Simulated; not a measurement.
**CH4F3HfN: density, localisation and related maps**

Input

```
crystal:
  periodic: [false, false, false]
  atoms:
    - symbol: C
      position_ang: [0.337617, -1.335488, 0.665873]
    - symbol: F
      position_ang: [-2.070206, 0.501378, -1.594881]
    - symbol: F
      position_ang: [0.588632, 2.193137, -2.200908]
    - symbol: F
      position_ang: [-0.875624, 2.243311, 0.654061]
    - symbol: Hf
      position_ang: [-0.429438, 1.218096, -0.905259]
    - symbol: N
      position_ang: [0.709128, -0.330548, -0.310105]
    - symbol: H
      position_ang: [1.011810, -1.345570, 1.540530]
    - symbol: H
      position_ang: [0.318466, -2.353716, 0.238623]
    - symbol: H
      position_ang: [-0.676391, -1.139739, 1.054376]
    - symbol: H
      position_ang: [1.643287, -0.488366, -0.684587]
basis:
  gaussian:
    orbitals: def2-SVPD
output: {forces: true, orbitals: {seedname: orbitals}}
hamiltonian:
  xc: {name: PBE0}
```

Launched as:

```sh
dft run input.yaml --threads 2 --pin off --max-ram 5220MiB --events-out events.jsonl --progress --plain --runs-dir runs
```

Geometry: PBE0-D4/def2-SVP; core potentials replace the inner electrons of Hf.

The calculation used isolated molecule in a Gaussian basis; Kohn-Sham density functional theory, functional PBE0.

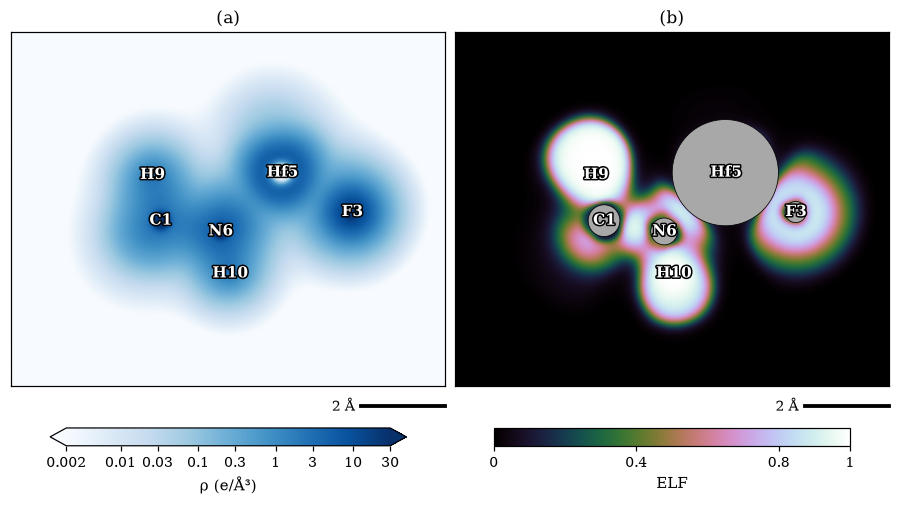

Figure 1. (a) electron density; (b) ELF on the plane of atoms N6, C1 and H9. Grey discs cover the atomic cores in the ELF map.

**What do the fields say about this system?**

Atoms in the plane: C, F, Hf, N and H.
C–N (1.45 Å): ρ at the midpoint is about 1.9 e/Å³; the ELF peaks at about 0.90 between the atoms: a covalent bond.
Hf–F (1.91 Å): the density is about 0.86 e/Å³ at the midpoint; the ELF peaks at about 0.85 in the valence shell of F, 0.5 Å from its nucleus, and drops to about 0.15 between the two atoms.
Hf–N (2.01 Å): the density is about 0.86 e/Å³ at the midpoint; the ELF peaks at about 0.90 in the valence shell of N, 0.6 Å from its nucleus, and is about 0.30 at the midpoint.
N–H (1.02 Å): ρ at the midpoint is about 2.7 e/Å³; the ELF climbs to about 1 towards the hydrogen, as it does in any bond to H (a covalent bond by its length).
C–H (1.10 Å): the density is about 1.9 e/Å³ at the midpoint; the ELF climbs to about 1 towards the hydrogen; an ordinary covalent bond to hydrogen.

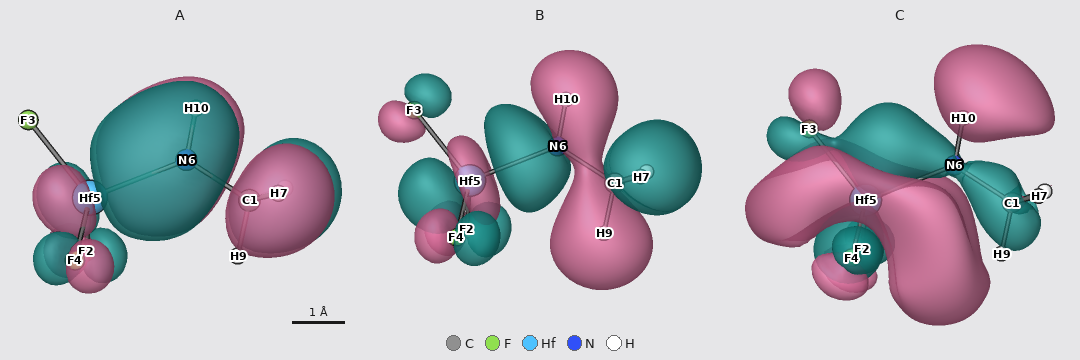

Figure 2. Three frontier orbitals at ±0.05 Å⁻³ᐟ² (teal and pink are the two phases), in no order.

**Which picture is the HOMO−1, the HOMO and the LUMO?**

B is the HOMO−1 (−10.06 eV). It lies mainly on N6 (about 35 %), C1 (about 20 %), Hf5 (about 10 %), H9 (about 10 %) and H10 (about 5 %). A is the HOMO (−7.55 eV). By Hirshfeld shares it lies mainly on N6 (about 55 %), Hf5 (about 15 %) and C1 (about 10 %). C is the LUMO (−0.74 eV). By Hirshfeld shares it lies mainly on Hf5 (about 65 %) and N6 (about 5 %).

**What is the HOMO–LUMO gap?**

6.81 eV between the orbital energies.

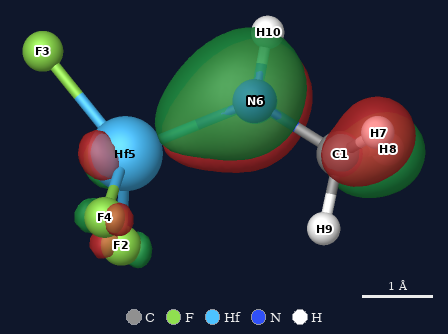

Figure 3. The HOMO at ±0.15 Å⁻³ᐟ² (green and red are the two phases), seen across its widest extent.

**What is the character of this orbital?**

Its weight (Hirshfeld) is mainly on N6 (about 55 %), Hf5 (about 15 %) and C1 (about 10 %). Its energy is −7.55 eV.

Timing: the run behind this (10 atoms in its input) took 7.5 s (wall time) on 2 threads of Arm Neoverse V2. The host was shared, and the program was a development build.
